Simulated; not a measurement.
System: CuNiIN₂.

Input file:

```
crystal:
  lattice:
    - [-2.5200587936, 2.5200587936, 6.9781180206]
    - [2.5200587936, -2.5200587936, 6.9781180206]
    - [2.5200587936, 2.5200587936, -6.9781180206]
  atoms:
    - { symbol: Cu, position: [0.5, 0.5, 0.0] }
    - { symbol: Cu, position: [0.0, 0.0, 0.0] }
    - { symbol: Ni, position: [0.75, 0.75, 0.0] }
    - { symbol: Ni, position: [0.25, 0.25, 0.0] }
    - { symbol: I, position: [0.75, 0.25, 0.5] }
    - { symbol: I, position: [0.25, 0.75, 0.5] }
    - { symbol: "N", position: [0.9173204873, 0.4173204873, 0.3346409747] }
    - { symbol: "N", position: [0.4173204873, 0.0826795127, 0.5] }
    - { symbol: "N", position: [0.0826795127, 0.5826795127, 0.6653590253] }
    - { symbol: "N", position: [0.5826795127, 0.9173204873, 0.5] }
basis:
  ecutwfc: 420
kpoints:
  mp_grid: { grid: [10, 10, 10] }
hamiltonian:
  xc: pbe
scf:
  occupations: { method: gaussian, width: 0.1 }
output:
  forces: true
  stress: true
  eigenvalues: true
  write_density: true
  write_potential: true
  elf: true
  volumetric_format: npy
relax:
  adjacent_minimum: "off"
  f_tol: 0.01
  max_steps: 80
  cell: { stress_tol: 0.05 }
```

Launched as:

```sh
dft run input.yaml --threads 4 --pin off --max-ram 10240MiB --backend cpu --events-out ev --progress --plain --runs-dir out
```

Below, planes, directions and counts refer to the conventional cell (a = 5.04 Å, b = 5.04 Å, c = 14.13 Å, α = 90.00°, β = 90.00°, γ = 90.00°).

The fields are those of the relaxed geometry.

Space group I4/mcm; a cell that goes back to a database of computed crystals (as listed there, or changed since), not necessarily the ambient phase; a generated structure, not necessarily the stable one; computed without spin polarisation.

Level of theory: DFT PBE, scalar-relativistic, plane waves, PAW.

### What will maps of the valence pseudo-density and electron localisation function show?

Ni–I (2.52 Å): the density is about 0.48 e/Å³ at the midpoint; the ELF is about 0.50 at the midpoint.

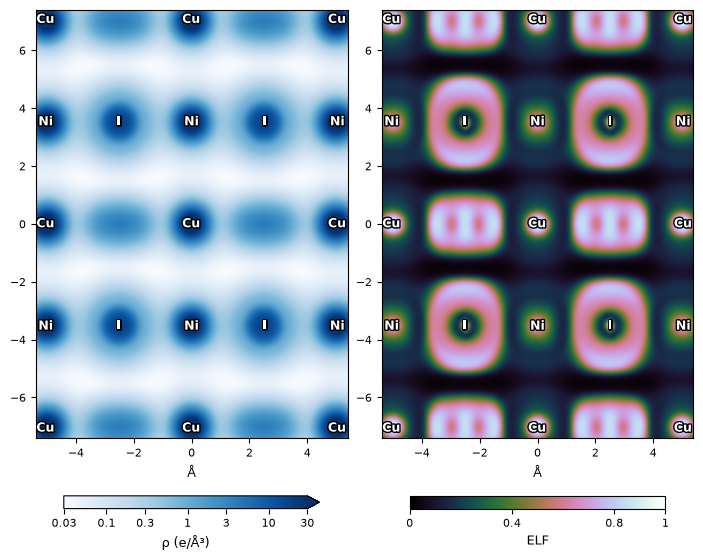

Computed valence pseudo-density and electron localisation function on the (010) plane of the conventional cell, in this order. Atoms just off the plane (N, 0.4 Å away) can leave unmarked features too.

In a PAW calculation such maps are meaningful between the atoms, not at the nuclei.

The PBE cell relaxation behind this (10 atoms in its input) took 4.6 min on 4 threads of AMD EPYC (Zen 3), with a peak memory of 1.4 GiB. The host was shared with other jobs. The program was a development build.
